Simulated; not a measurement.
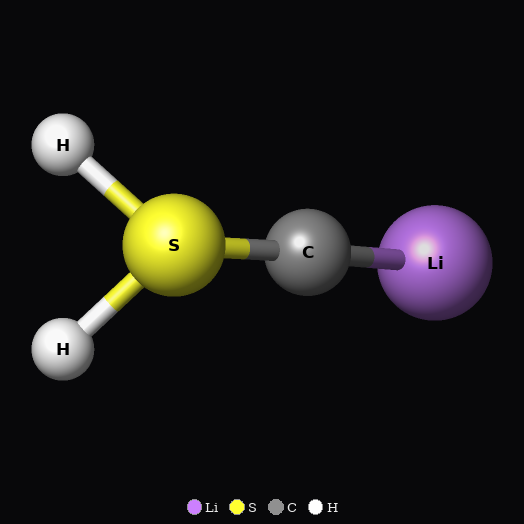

The picture comes from a calculation with the program.

A ball-and-stick model of a molecule.

Charge −1, singlet.

Identify the structure.

Formula CH2LiS(-). This geometry has Cs symmetry. Coordination, clear cases only: 1 S trigonal pyramidal.

Time and hardware: the PBE0-D4/def2-TZVPD run behind this (5 atoms in its input) took 19 s on 2 threads of Arm Neoverse V1. The host was shared, and the program was a development build.
